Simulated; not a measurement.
## Electronic structure of C$_{2}$H$_{8}$MoN$_{2}$O in real space

Input

```
crystal:
  periodic: [false, false, false]
  atoms:
    - {symbol: C, position_ang: [-0.831652, -1.920177, 1.325874]}
    - {symbol: N, position_ang: [-0.545883, -0.835446, 0.454824]}
    - {symbol: Mo, position_ang: [0.134299, 0.724163, 0.142695]}
    - {symbol: C, position_ang: [1.700133, 0.327343, -1.228555]}
    - {symbol: N, position_ang: [-1.197197, 1.828377, -0.729524]}
    - {symbol: O, position_ang: [0.837924, 1.405107, 1.515695]}
    - {symbol: H, position_ang: [-0.389397, -2.840774, 0.930017]}
    - {symbol: H, position_ang: [-0.440481, -1.752491, 2.335644]}
    - {symbol: H, position_ang: [-1.913854, -2.076821, 1.391698]}
    - {symbol: H, position_ang: [2.187190, 1.267707, -1.502914]}
    - {symbol: H, position_ang: [2.441926, -0.336145, -0.778461]}
    - {symbol: H, position_ang: [1.298412, -0.149466, -2.125352]}
    - {symbol: H, position_ang: [-2.083984, 1.495792, -1.076794]}
    - {symbol: H, position_ang: [-1.210536, 2.833629, -0.625946]}
basis:
  gaussian: {orbitals: def2-TZVPP}
hamiltonian: {xc: pbe0, dispersion: d4}
output: {orbitals: {seedname: orbitals}}
```

Launched as:

```sh
dft run in.yaml --threads 4 --pin off --events-out ev --progress --plain --max-ram 11315MiB
```

Geometry: PBE0-D4/def2-TZVP; core potentials replace the inner electrons of Mo.

Level of theory: RKS PBE0-D4/def2-TZVPP.

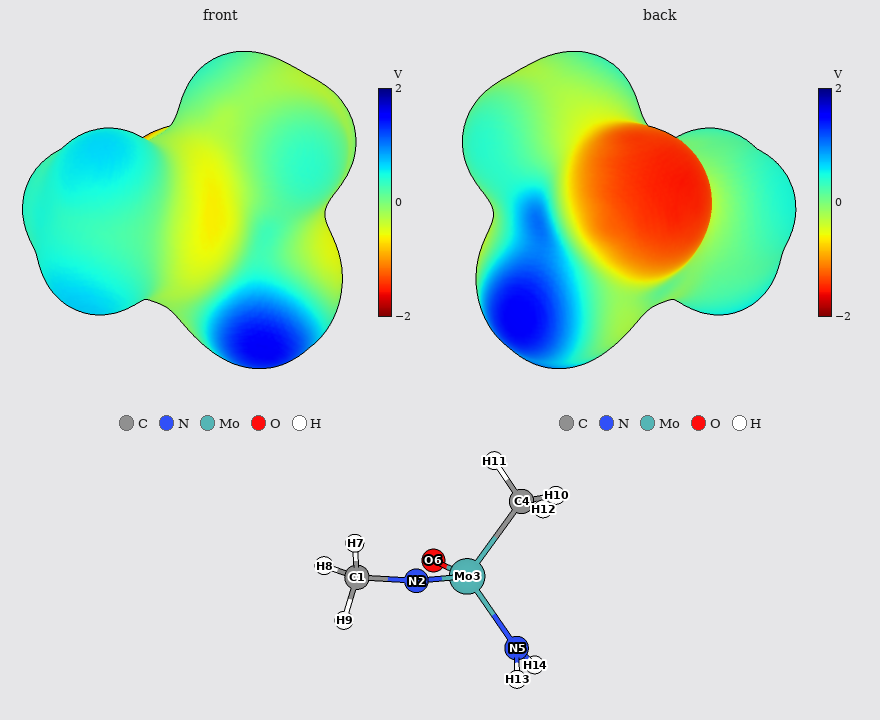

Figure 1. The molecular electrostatic potential painted on the density surface at 0.001 e/bohr³, seen from the front and from behind; red is negative and blue positive. The bare structure is drawn below in the same view.

### Describe the electrostatic potential map.

The most negative region (about −1.5 V) lies over O6, the most positive (about +1.5 V) over H13 and H14. O6 is a likely acceptor of a hydrogen bond.

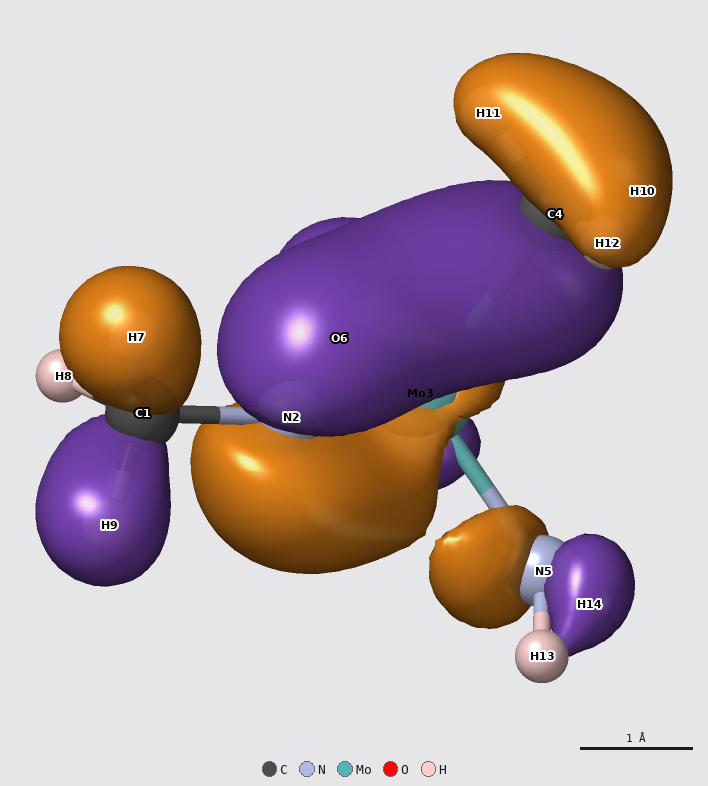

Figure 2. The HOMO−1 at ±0.1 Å⁻³ᐟ² (orange and purple are the two phases), seen at a tilt.

### What is the character of this orbital?

It lies mainly on N2 (about 30 %), Mo3 (about 20 %), C4 (about 15 %), O6 (about 10 %) and C1 (about 5 %). Its energy is −7.60 eV.

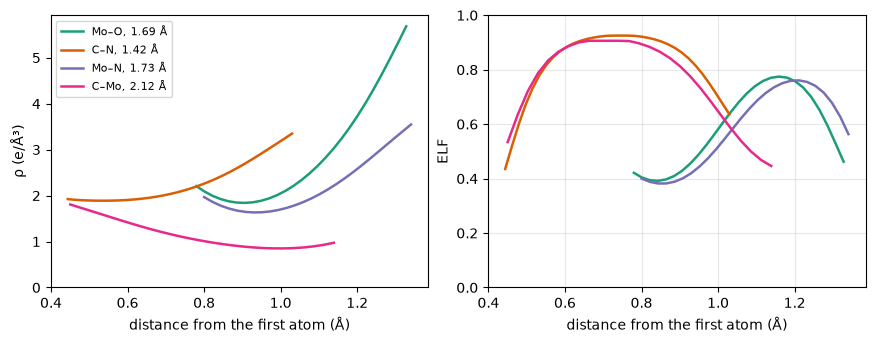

Figure 3. Electron density and electron localisation function along straight lines between neighbouring atoms. The curves leave out the atomic cores.

### What can be read from the curves?

Mo–O (1.69 Å): ρ is about 1.9 e/Å³ halfway; the ELF peaks at about 0.75 in the valence shell of O, 0.5 Å from its nucleus, and drops to about 0.40 between the two atoms.
C–N (1.42 Å): ρ at the midpoint is about 2 e/Å³; the ELF peaks at about 0.95 between the atoms: localised, covalent bonding.
Mo–N (1.73 Å): ρ is about 1.7 e/Å³ halfway; the ELF peaks at about 0.75 in the valence shell of N, 0.5 Å from its nucleus, and drops to about 0.40 between the two atoms.
C–Mo (2.12 Å): ρ at the midpoint is about 0.87 e/Å³; the ELF peaks at about 0.90 in the valence shell of C, 0.7 Å from its nucleus, and is about 0.55 at the midpoint.

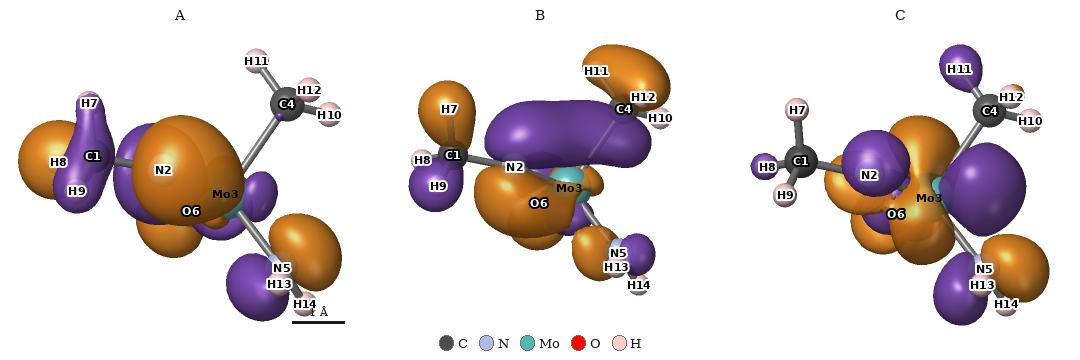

Figure 4. Three frontier orbitals at ±0.1 Å⁻³ᐟ² (orange and purple are the two phases), in no order.

### Which picture is the HOMO−1, the HOMO and the LUMO?

B is the HOMO−1 (−7.60 eV). It lies mainly on N2 (about 30 %), Mo3 (about 20 %), C4 (about 15 %), O6 (about 10 %) and C1 (about 5 %). A is the HOMO (−7.25 eV). By Hirshfeld shares it lies mainly on N2 (about 40 %), O6 (about 15 %), Mo3 (about 15 %), N5 (about 10 %) and C1 (about 10 %). C is the LUMO (−1.36 eV). Its weight (Hirshfeld) is mainly on Mo3 (about 55 %), N5 (about 10 %), O6 (about 10 %) and N2 (about 10 %).

### What is the HOMO–LUMO gap?

5.89 eV between the orbital energies.

Time and hardware: the PBE0-D4/def2-TZVPP single point behind this (14 atoms in its input) took 4.8 s (wall time) on 4 threads of Arm Neoverse V2. The host was shared, and the program was a development build.
